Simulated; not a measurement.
# CH8BNSi: an energy map over two coordinates

A grid of calculations on CH8BNSi, SMILES BN(C)[SiH3], to see where the energy is lowest and how it rises around there.

The runs use an electronic-structure code; RKS BHLYP-D4/def2-SVP.

### 1 The starting structure

SMILES `BN(C)[SiH3]`, 12 atoms, charge 0, spin multiplicity 1.

Atoms are counted from 1 here; the program's logs count them from 0.

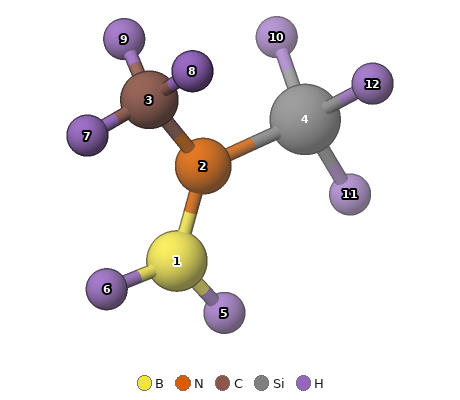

The starting geometry (boron yellow, nitrogen orange, carbon brown, silicon grey, hydrogen purple); atoms are numbered from 1 in the order of the file.

Coordinates:

```csv
atom,x (Å),y (Å),z (Å)
B1,0.8954,0.8549,1.1085
N2,0.0649,0.1386,0.2238
C3,-1.3750,-0.0163,0.4539
Si4,0.7062,-0.6288,-1.2566
H5,2.0839,0.9541,0.8642
H6,0.4046,1.3620,2.1033
H7,-1.6612,0.4807,1.4005
H8,-1.9694,0.4359,-0.3704
H9,-1.6626,-1.0886,0.5212
H10,0.3724,-2.0975,-1.2321
H11,2.1860,-0.4217,-1.3202
H12,0.0316,-0.0286,-2.4626
```

This geometry comes from a loose relaxation at PBE in a small basis, which is not shown.

### 2 Relaxing the molecule

Contents of input.yaml:

```yaml
crystal:
  periodic: [false, false, false]
  atoms:
    - { symbol: B, position_ang: [0.895434, 0.854911, 1.108518] }
    - { symbol: "N", position_ang: [0.064939, 0.138622, 0.223838] }
    - { symbol: C, position_ang: [-1.375004, -0.016266, 0.453908] }
    - { symbol: Si, position_ang: [0.706179, -0.628771, -1.256592] }
    - { symbol: H, position_ang: [2.083872, 0.954113, 0.86424] }
    - { symbol: H, position_ang: [0.404613, 1.362017, 2.103301] }
    - { symbol: H, position_ang: [-1.66122, 0.480682, 1.400543] }
    - { symbol: H, position_ang: [-1.969362, 0.435867, -0.370352] }
    - { symbol: H, position_ang: [-1.662562, -1.088561, 0.521206] }
    - { symbol: H, position_ang: [0.372376, -2.097544, -1.232079] }
    - { symbol: H, position_ang: [2.186048, -0.421699, -1.320169] }
    - { symbol: H, position_ang: [0.031587, -0.028571, -2.462562] }
basis:
  gaussian: { orbitals: def2-SVP }
hamiltonian:
  xc: { name: BHLYP }
  dispersion: d4
output:
  forces: true
relax:
  f_tol: 0.003
  max_steps: 120
```

Command:

```bash
$ dft run input.yaml --threads 1 --pin off --max-ram 2560MiB --backend cpu --events-out ev --progress --plain --runs-dir out
```

The log of the run (excerpt; [...] marks lines left out):

```text
Warning: RAYON_NUM_THREADS=1 ignored (pool sized by the plan → 1); use --threads N
[...]
Functional definition: BHLYP
[...]
1107 factors; integrals over basis functions are off by at most 5.0e-4 eV
[...]
mean field -11205.35802609 eV, -411.7893121942 hartree, gradient 4.7e-5 eV, S^2 0.000000; 0 other end points of the search recorded, 0 dependent functions left out
[...]
reference -11205.35821384 eV, -411.7893190940 hartree; 20, 20 occupied and 80, 80 virtual orbitals, 1107 factors
relax step   1: F+E_penalty+E_count = -11205.63035804 eV  Δ(F+E_penalty+E_count) = +0.000e0 eV  max|allowed force component| = 5.345e-1 eV/Å  Δτ_max = 0.0000 Å  (23 SCF iters, accepted)
[...]
relax step   3: F+E_penalty+E_count = -11205.68459513 eV  Δ(F+E_penalty+E_count) = -4.321e-3 eV  max|allowed force component| = 4.055e-2 eV/Å  Δτ_max = 0.0108 Å  (25 SCF iters, accepted)
[...]
relax step   5: F+E_penalty+E_count = -11205.68470510 eV  Δ(F+E_penalty+E_count) = -2.795e-5 eV  max|allowed force component| = 6.270e-2 eV/Å  Δτ_max = 0.0113 Å  (23 SCF iters, accepted)
[...]
relax step   7: F+E_penalty+E_count = -11205.68478899 eV  Δ(F+E_penalty+E_count) = -3.238e-5 eV  max|allowed force component| = 2.815e-3 eV/Å  Δτ_max = 0.0073 Å  (23 SCF iters, accepted)
[...]
relax step   8: F+E_penalty+E_count = -11205.68480350 eV  Δ(F+E_penalty+E_count) = -1.452e-5 eV  max|allowed force component| = 5.204e-3 eV/Å  Δτ_max = 0.0093 Å  (23 SCF iters, accepted)
[...]
1107 factors; integrals over basis functions are off by at most 4.5e-4 eV
[...]
mean field -11205.41070415 eV, -411.7912480775 hartree, gradient 6.2e-5 eV, S^2 0.000000; 1 other end points of the search recorded, 0 dependent functions left out
[...]
reference -11205.41089072 eV, -411.7912549335 hartree; 20, 20 occupied and 80, 80 virtual orbitals, 1107 factors
Total energy: -11205.68499085 eV, -411.8013279277 hartree
Atom 0 at     0.885040     0.833324     1.104348 Å, force     0.000412    -0.001583     0.000579 eV/Å
Atom 1 at     0.068463     0.134976     0.213786 Å, force     0.001206    -0.000175     0.000294 eV/Å
Atom 2 at    -1.361560    -0.007503     0.444671 Å, force    -0.001240     0.000259     0.000233 eV/Å
Atom 3 at     0.696981    -0.621701    -1.245158 Å, force    -0.000305     0.001071    -0.001004 eV/Å
Atom 4 at     2.060070     0.930400     0.882264 Å, force    -0.000150     0.000528    -0.000300 eV/Å
Atom 5 at     0.403064     1.330905     2.086319 Å, force    -0.000061     0.000598    -0.000371 eV/Å
Atom 6 at    -1.643751     0.497081     1.369073 Å, force    -0.000018    -0.000350    -0.000178 eV/Å
Atom 7 at    -1.943803     0.429250    -0.374355 Å, force     0.000001    -0.000063     0.000211 eV/Å
Atom 8 at    -1.649438    -1.061335     0.529077 Å, force    -0.000098     0.000231    -0.000129 eV/Å
Atom 9 at     0.404173    -2.075134    -1.211806 Å, force     0.000450     0.000073     0.000547 eV/Å
Atom 10 at     2.149301    -0.390772    -1.334523 Å, force    -0.000170    -0.000434     0.000409 eV/Å
Atom 11 at     0.008360    -0.054692    -2.429897 Å, force    -0.000025    -0.000155    -0.000292 eV/Å
Dipole moment:    -0.248626    -0.126730    -0.128607 e Å
```

Wall time 41 s (1 thread of Arm Neoverse V2, shared host); peak memory 0.2 GiB.

The steps of the relaxation:

```
step  energy from step 1 (eV)  largest force component (eV/Å)
   1                   0.0000                          0.5345
   2                  -0.0499                          0.1996
   3                  -0.0542                          0.0405
   4                  -0.0543                          0.0137
   5                  -0.0543                          0.0627
   6                  -0.0544                          0.0225
   7                  -0.0544                          0.0028
   8                  -0.0544                          0.0052
   9                  -0.0544                          0.0016
```

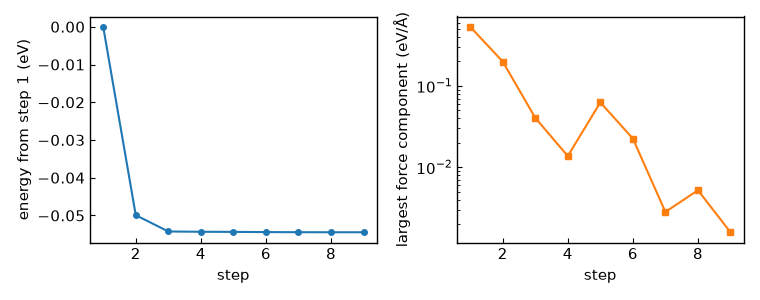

Energy and force, step by step.

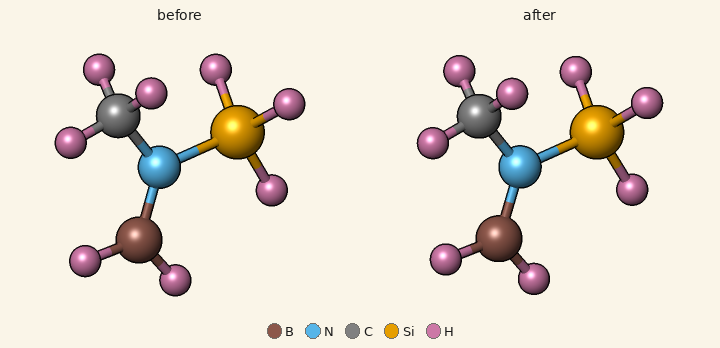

The geometry before (left) and after (right).

Bonds that changed most:

| bond | before (Å) | after (Å) | change (Å) |
| --- | --- | --- | --- |
| N2–Si4 | 1.787 | 1.760 | -0.027 |
| Si4–H12 | 1.507 | 1.483 | -0.024 |
| Si4–H10 | 1.506 | 1.483 | -0.023 |
| Si4–H11 | 1.496 | 1.473 | -0.022 |
| B1–H6 | 1.220 | 1.202 | -0.018 |
| B1–H5 | 1.217 | 1.200 | -0.018 |
| C3–H8 | 1.112 | 1.096 | -0.017 |
| C3–H9 | 1.112 | 1.096 | -0.017 |

### 3 Plan of the scan

- umbrella angle at B1 (between each of its bonds and their common axis; 90 is planar): 9 values from 66 to 114 °
- change of the bonds B1–N2, B1–H5, B1–H6, all alike: 9 values from −0.139 to 0.215 Å

Nothing else is relaxed (all other coordinates rigid). Energies count from the relaxed molecule at the same level. Points are written as (first, second).

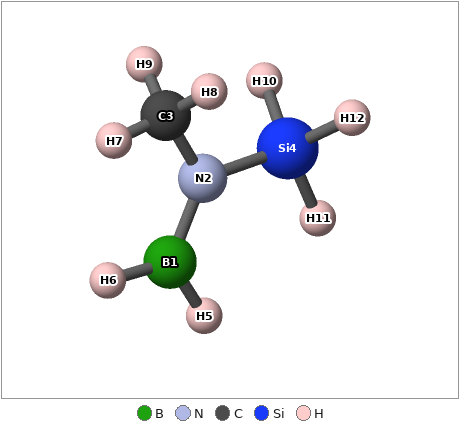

The geometry at (90°, 0.082 Å).

Below, 3 of the grid's runs; all are launched alike.

### 4 Grid point (90°, −0.006 Å)

Contents of input.yaml:

```yaml
crystal:
  periodic: [false, false, false]
  atoms:
    - { symbol: B, position_ang: [0.88504, 0.833324, 1.104348] }
    - { symbol: "N", position_ang: [0.071947, 0.138114, 0.217533] }
    - { symbol: C, position_ang: [-1.35809, -0.004291, 0.448373] }
    - { symbol: Si, position_ang: [0.700447, -0.618471, -1.241467] }
    - { symbol: H, position_ang: [2.054171, 0.930031, 0.883304] }
    - { symbol: H, position_ang: [0.405447, 1.328537, 2.081346] }
    - { symbol: H, position_ang: [-1.640268, 0.500228, 1.372815] }
    - { symbol: H, position_ang: [-1.940286, 0.432576, -0.370625] }
    - { symbol: H, position_ang: [-1.646041, -1.058111, 0.532676] }
    - { symbol: H, position_ang: [0.407542, -2.071888, -1.208254] }
    - { symbol: H, position_ang: [2.152784, -0.38763, -1.330778] }
    - { symbol: H, position_ang: [0.01189, -0.051307, -2.426168] }
basis:
  gaussian: { orbitals: def2-SVP }
hamiltonian:
  xc: { name: BHLYP }
  dispersion: d4
output:
  forces: true
```

Command:

```bash
$ dft run input.yaml --threads 1 --pin off --max-ram 2560MiB --backend cpu --events-out ev --progress --plain --runs-dir out
```

The log of the run (excerpt; [...] marks lines left out):

```text
Warning: RAYON_NUM_THREADS=1 ignored (pool sized by the plan → 1); use --threads N
[...]
[... 1 set-up line as earlier in the session ...]
[...]
1007 factors; integrals over basis functions are off by at most 1.4e-3 eV
[...]
mean field -11205.40876926 eV, -411.7911769714 hartree, gradient 6.9e-5 eV, S^2 0.000000; 0 other end points of the search recorded, 0 dependent functions left out
[...]
reference -11205.40895570 eV, -411.7911838229 hartree; 20, 20 occupied and 80, 80 virtual orbitals, 1007 factors
Total energy: -11205.68324114 eV, -411.8012636268 hartree
Atom 0 at     0.885040     0.833324     1.104348 Å, force     0.067952     0.057026     0.072373 eV/Å
Atom 1 at     0.071947     0.138114     0.217533 Å, force    -0.156424    -0.127772    -0.158943 eV/Å
Atom 2 at    -1.358090    -0.004291     0.448373 Å, force    -0.008824    -0.004888    -0.005741 eV/Å
Atom 3 at     0.700447    -0.618471    -1.241467 Å, force     0.000339    -0.004318    -0.010090 eV/Å
Atom 4 at     2.054171     0.930031     0.883304 Å, force     0.151025     0.015176    -0.024130 eV/Å
Atom 5 at     0.405447     1.328537     2.081346 Å, force    -0.055677     0.064732     0.125195 eV/Å
Atom 6 at    -1.640268     0.500228     1.372815 Å, force     0.002080    -0.000215    -0.000646 eV/Å
Atom 7 at    -1.940286     0.432576    -0.370625 Å, force     0.000375    -0.000777     0.000368 eV/Å
Atom 8 at    -1.646041    -1.058111     0.532676 Å, force    -0.000006     0.000757    -0.000731 eV/Å
Atom 9 at     0.407542    -2.071888    -1.208254 Å, force     0.000283     0.000601     0.001101 eV/Å
Atom 10 at     2.152784    -0.387630    -1.330778 Å, force    -0.000975    -0.000382     0.000764 eV/Å
Atom 11 at     0.011890    -0.051307    -2.426168 Å, force    -0.000149     0.000061     0.000480 eV/Å
Dipole moment:    -0.249764    -0.128062    -0.130412 e Å
```

It took 4.3 s on 1 thread of Arm Neoverse V2, shared host; peak memory 0.18 GiB.

On the map this point reads 0.17 kJ/mol.

### 5 The run at (90°, 0.082 Å)

Contents of input.yaml:

```yaml
crystal:
  periodic: [false, false, false]
  atoms:
    - { symbol: B, position_ang: [0.88504, 0.833324, 1.104348] }
    - { symbol: "N", position_ang: [0.020454, 0.094086, 0.161372] }
    - { symbol: C, position_ang: [-1.409583, -0.048318, 0.392212] }
    - { symbol: Si, position_ang: [0.648954, -0.662498, -1.297628] }
    - { symbol: H, position_ang: [2.140355, 0.93716, 0.86701] }
    - { symbol: H, position_ang: [0.370151, 1.364983, 2.153248] }
    - { symbol: H, position_ang: [-1.691761, 0.4562, 1.316653] }
    - { symbol: H, position_ang: [-1.991779, 0.388549, -0.426787] }
    - { symbol: H, position_ang: [-1.697534, -1.102139, 0.476514] }
    - { symbol: H, position_ang: [0.356049, -2.115915, -1.264416] }
    - { symbol: H, position_ang: [2.101292, -0.431658, -1.38694] }
    - { symbol: H, position_ang: [-0.039603, -0.095334, -2.48233] }
basis:
  gaussian: { orbitals: def2-SVP }
hamiltonian:
  xc: { name: BHLYP }
  dispersion: d4
output:
  forces: true
```

Command:

```bash
$ dft run input.yaml --threads 1 --pin off --max-ram 2560MiB --backend cpu --events-out ev --progress --plain --runs-dir out
```

The log of the run (excerpt; [...] marks lines left out):

```text
Warning: RAYON_NUM_THREADS=1 ignored (pool sized by the plan → 1); use --threads N
[...]
[... 1 set-up line as earlier in the session ...]
[...]
1011 factors; integrals over basis functions are off by at most 1.4e-3 eV
[...]
mean field -11205.13224791 eV, -411.7810149992 hartree, gradient 7.1e-5 eV, S^2 0.000000; 0 other end points of the search recorded, 0 dependent functions left out
[...]
reference -11205.13243616 eV, -411.7810219174 hartree; 20, 20 occupied and 80, 80 virtual orbitals, 1011 factors
Total energy: -11205.40472787 eV, -411.7910284530 hartree
Atom 0 at     0.885040     0.833324     1.104348 Å, force    -0.701935    -0.591558    -0.751172 eV/Å
Atom 1 at     0.020454     0.094086     0.161372 Å, force     1.699915     1.357348     1.696323 eV/Å
Atom 2 at    -1.409583    -0.048318     0.392212 Å, force     0.096576     0.065345     0.076509 eV/Å
Atom 3 at     0.648954    -0.662498    -1.297628 Å, force    -0.011187     0.071426     0.119143 eV/Å
Atom 4 at     2.140355     0.937160     0.867010 Å, force    -1.686022    -0.169592     0.268832 eV/Å
Atom 5 at     0.370151     1.364983     2.153248 Å, force     0.621319    -0.721552    -1.398498 eV/Å
Atom 6 at    -1.691761     0.456200     1.316653 Å, force    -0.027408    -0.002025     0.005933 eV/Å
Atom 7 at    -1.991779     0.388549    -0.426787 Å, force    -0.005445     0.009804    -0.002395 eV/Å
Atom 8 at    -1.697534    -1.102139     0.476514 Å, force    -0.002203    -0.007727     0.008056 eV/Å
Atom 9 at     0.356049    -2.115915    -1.264416 Å, force     0.003353    -0.007793    -0.007666 eV/Å
Atom 10 at     2.101292    -0.431658    -1.386940 Å, force     0.011142    -0.000600    -0.003567 eV/Å
Atom 11 at    -0.039603    -0.095334    -2.482330 Å, force     0.001894    -0.003076    -0.011498 eV/Å
Dipole moment:    -0.231464    -0.107599    -0.102478 e Å
```

Run time: 4 s. Hardware: 1 thread of Arm Neoverse V2, shared host; peak memory 0.18 GiB.

On the map this point reads 27 kJ/mol.

### 6 Grid point (108°, −0.051 Å)

Contents of input.yaml:

```yaml
crystal:
  periodic: [false, false, false]
  atoms:
    - { symbol: B, position_ang: [0.88504, 0.833324, 1.104348] }
    - { symbol: "N", position_ang: [0.205826, -0.157236, 0.499946] }
    - { symbol: C, position_ang: [-1.163327, -0.479433, 0.874354] }
    - { symbol: Si, position_ang: [0.909636, -1.136524, -0.781365] }
    - { symbol: H, position_ang: [2.014023, 0.622125, 1.082916] }
    - { symbol: H, position_ang: [0.505173, 0.986357, 2.179737] }
    - { symbol: H, position_ang: [-1.499995, 0.18484, 1.670691] }
    - { symbol: H, position_ang: [-1.846407, -0.367972, 0.024918] }
    - { symbol: H, position_ang: [-1.247136, -1.511652, 1.23221] }
    - { symbol: H, position_ang: [0.893325, -2.563159, -0.376685] }
    - { symbol: H, position_ang: [2.289481, -0.690768, -1.0419] }
    - { symbol: H, position_ang: [0.084402, -1.010766, -2.007121] }
basis:
  gaussian: { orbitals: def2-SVP }
hamiltonian:
  xc: { name: BHLYP }
  dispersion: d4
output:
  forces: true
```

Command:

```bash
$ dft run input.yaml --threads 1 --pin off --max-ram 2560MiB --backend cpu --events-out ev --progress --plain --runs-dir out
```

The log of the run (excerpt; [...] marks lines left out):

```text
Warning: RAYON_NUM_THREADS=1 ignored (pool sized by the plan → 1); use --threads N
[...]
[... 1 set-up line as earlier in the session ...]
[...]
1007 factors; integrals over basis functions are off by at most 1.4e-3 eV
[...]
mean field -11204.29563216 eV, -411.7502699374 hartree, gradient 2.9e-5 eV, S^2 0.000000; 0 other end points of the search recorded, 0 dependent functions left out
[...]
reference -11204.29581537 eV, -411.7502766702 hartree; 20, 20 occupied and 80, 80 virtual orbitals, 1007 factors
Total energy: -11204.57298528 eV, -411.7604624768 hartree
Atom 0 at     0.885040     0.833324     1.104348 Å, force     1.246789    -1.814680     2.266149 eV/Å
Atom 1 at     0.205826    -0.157236     0.499946 Å, force    -2.092787    -1.322669    -2.072871 eV/Å
Atom 2 at    -1.163327    -0.479433     0.874354 Å, force    -0.142921     0.039214    -0.215060 eV/Å
Atom 3 at     0.909636    -1.136524    -0.781365 Å, force     0.011994    -0.063780    -0.153842 eV/Å
Atom 4 at     2.014023     0.622125     1.082916 Å, force     1.887173     1.284201    -0.942909 eV/Å
Atom 5 at     0.505173     0.986357     2.179737 Å, force    -0.932697     1.909398     1.113093 eV/Å
Atom 6 at    -1.499995     0.184840     1.670691 Å, force     0.036520    -0.005255     0.005736 eV/Å
Atom 7 at    -1.846407    -0.367972     0.024918 Å, force    -0.050761    -0.029054     0.020437 eV/Å
Atom 8 at    -1.247136    -1.511652     1.232210 Å, force     0.060470    -0.002408    -0.023256 eV/Å
Atom 9 at     0.893325    -2.563159    -0.376685 Å, force    -0.016372     0.018282     0.029833 eV/Å
Atom 10 at     2.289481    -0.690768    -1.041900 Å, force    -0.017969     0.002697    -0.006647 eV/Å
Atom 11 at     0.084402    -1.010766    -2.007121 Å, force     0.010561    -0.015945    -0.020661 eV/Å
Dipole moment:    -0.269131    -0.132903    -0.158640 e Å
```

Wall time 4.4 s (1 thread of Arm Neoverse V2, shared host); peak memory 0.18 GiB.

That is 107 kJ/mol from the zero.

### 7 All points together

81 points were computed. Energies in kJ/mol, from the relaxed molecule at the same level:

```tsv
change of the bonds B1–N2, B1–H5, B1–H6, all alike (Å) ↓, umbrella angle at B1 (between each of its bonds and their common axis; 90 is planar) (°) →	66	72	78	84	90	96	102	108	114
0.215	280	223	182	158	150	158	182	223	280
0.171	238	177	135	110	101	110	135	177	238
0.127	202	140	95	69	60	69	95	140	202
0.082	176	110	64	36	27	36	64	110	176
0.038	162	93	44	16	6	16	44	93	162
−0.006	162	90	40	10	0	10	40	90	162
−0.051	182	107	55	23	13	23	55	107	183
−0.095	226	147	92	60	49	60	92	147	226
−0.139	298	215	158	124	113	124	158	215	298
```

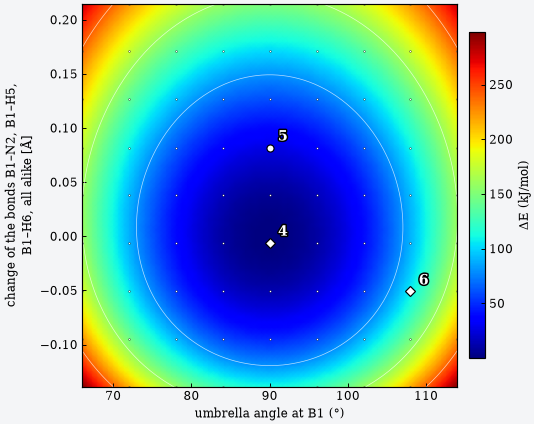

The map; numbers mark the steps of this session that print a point's run. In the figure: a smooth colour map, dots at the grid points.

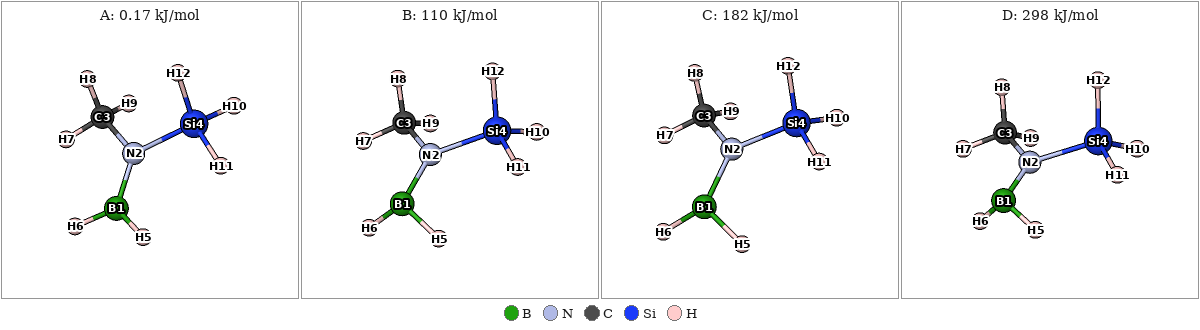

Structures on the grid, at one scale: A at (90°, −0.006 Å); B at (108°, 0.082 Å); C at (102°, 0.215 Å); D at (114°, −0.139 Å).

On the same grid, dipole moment (D):

```csv
"change of the bonds B1–N2, B1–H5, B1–H6, all alike (Å) ↓, umbrella angle at B1 (between each of its bonds and their common axis; 90 is planar) (°) →",66,72,78,84,90,96,102,108,114
0.215,1.32,1.21,1.13,1.07,1.05,1.07,1.13,1.21,1.32
0.171,1.39,1.28,1.21,1.16,1.14,1.16,1.21,1.28,1.39
0.127,1.45,1.36,1.29,1.25,1.23,1.25,1.29,1.36,1.45
0.082,1.52,1.43,1.37,1.33,1.32,1.33,1.37,1.43,1.52
0.038,1.58,1.50,1.45,1.42,1.41,1.42,1.45,1.50,1.58
−0.006,1.64,1.57,1.52,1.50,1.49,1.49,1.52,1.57,1.64
−0.051,1.70,1.63,1.59,1.57,1.56,1.57,1.59,1.63,1.70
−0.095,1.75,1.69,1.65,1.64,1.63,1.64,1.65,1.69,1.75
−0.139,1.80,1.74,1.71,1.70,1.69,1.70,1.71,1.74,1.80
```

The largest force on an atom (eV/Å) at each point:

| change of the bonds B1–N2, B1–H5, B1–H6, all alike (Å) ↓, umbrella angle at B1 (between each of its bonds and their common axis; 90 is planar) (°) → | 66 | 72 | 78 | 84 | 90 | 96 | 102 | 108 | 114 |
| --- | --- | --- | --- | --- | --- | --- | --- | --- | --- |
| 0.215 | 8.5 | 6.9 | 5.0 | 5.0 | 5.0 | 5.0 | 5.0 | 6.9 | 8.5 |
| 0.171 | 8.2 | 6.6 | 4.8 | 4.5 | 4.5 | 4.5 | 4.8 | 6.6 | 8.2 |
| 0.127 | 7.7 | 6.2 | 4.4 | 3.7 | 3.8 | 3.7 | 4.4 | 6.2 | 7.7 |
| 0.082 | 7.0 | 5.7 | 4.0 | 2.7 | 2.8 | 2.7 | 4.0 | 5.7 | 7.0 |
| 0.038 | 6.1 | 4.9 | 3.5 | 1.9 | 1.4 | 1.9 | 3.5 | 4.9 | 6.1 |
| −0.006 | 5.0 | 4.1 | 2.9 | 1.5 | 0.3 | 1.5 | 2.9 | 4.1 | 5.0 |
| −0.051 | 3.8 | 3.2 | 2.8 | 2.6 | 2.5 | 2.6 | 2.8 | 3.2 | 3.8 |
| −0.095 | 6.5 | 6.0 | 5.6 | 5.3 | 5.3 | 5.3 | 5.6 | 6.0 | 6.5 |
| −0.139 | 10.0 | 9.5 | 9.1 | 8.9 | 8.8 | 8.9 | 9.1 | 9.5 | 10.0 |

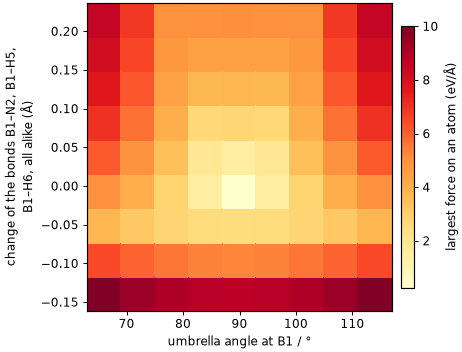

The largest force on an atom over the grid. In the figure: one coloured cell a grid point.

### 8 Results

| quantity | value |
| --- | --- |
| lowest point | (90°, −0.006 Å), 0.17 kJ/mol |
| highest computed point | (114°, −0.139 Å), 298 kJ/mol above the lowest |
| dipole moment (D) | 1.05 at (90°, 0.215 Å) to 1.80 at (66°, −0.139 Å); 1.49 at the lowest point |
| largest force on an atom (eV/Å) | 0.3 at (90°, −0.006 Å) to 10.0 at (66°, −0.139 Å); 0.3 at the lowest point |
| time for the whole task | 9.5 min on 1 thread, shared host |

**Reading.** The lowest computed point is at (90°, −0.006 Å), 0.17 kJ/mol from the relaxed molecule at the same level. The grid is coarse, so the true minimum lies between grid points and may sit elsewhere than the lowest one. It is the only kind of minimum in the scanned range. The highest computed point, (114°, −0.139 Å), lies 298 kJ/mol above the lowest. Round the minimum the two coordinates are nearly uncoupled.
